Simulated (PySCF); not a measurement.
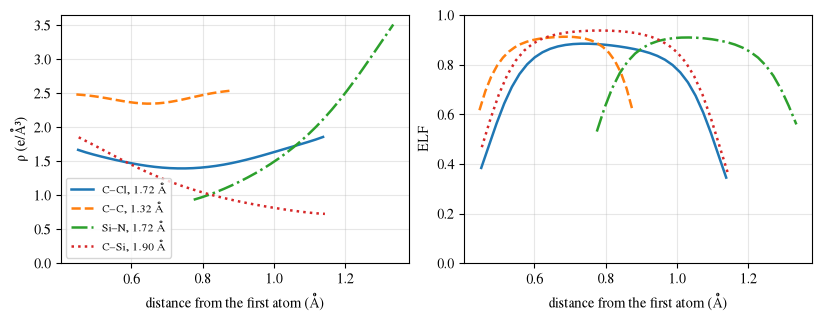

The picture shows: C2H4Cl2NSi2 (doublet). Total electron density and electron localisation function along straight lines between neighbouring atoms. The curves leave out the atomic cores.

Geometry: GFN2-xTB.

All numbers below come from UKS B3LYP, pcH-1 on C Cl H N Si, non-relativistic, mean-field spin-orbit, GIAO in PySCF.

The calculation's input:

```
{"job": {"kind": "epr", "basis": "pcH-1"}, "charge": 0, "multiplicity": 2}
N      1.881619    -0.925329    -0.748661
Si     1.019795     0.388751    -0.045165
C      0.074546     0.173623     1.594208
C     -1.213175     0.262537     1.314845
Cl    -2.561769     0.161907     2.372894
Si    -1.237713     0.543146    -0.614140
Cl    -2.192017    -0.985075    -1.530911
H      2.848722    -1.073509    -0.509049
H      1.417844    -1.811078    -0.874478
H      1.955407     1.506516    -0.085703
H     -1.987834     1.761182    -0.899801
```

Command:

```sh
OMP_NUM_THREADS=1 python probes_run.py task.json out
```

What kind of bonding do the profiles show?

Answer. C–Cl (1.72 Å): ρ at the midpoint is about 1.4 e/Å³; the ELF peaks at about 0.90 between the atoms (a shared electron pair).
C–C (1.32 Å): the density is about 2.3 e/Å³ at the midpoint; the ELF peaks at about 0.90 between the atoms; a short, multiple covalent bond.
Si–N (1.72 Å): the density is about 1.1 e/Å³ at the midpoint; the ELF peaks at about 0.90 between the atoms, as expected for a shared but strongly polarised pair.
C–Si (1.90 Å): ρ at the midpoint is about 0.86 e/Å³; the ELF peaks at about 0.95 between the atoms; a shared electron pair.

The PySCF run behind this (11 atoms in its input) took 2.2 min on one thread of Arm Neoverse N1, with a peak memory of 0.97 GiB. The host was shared, so the time is rough.
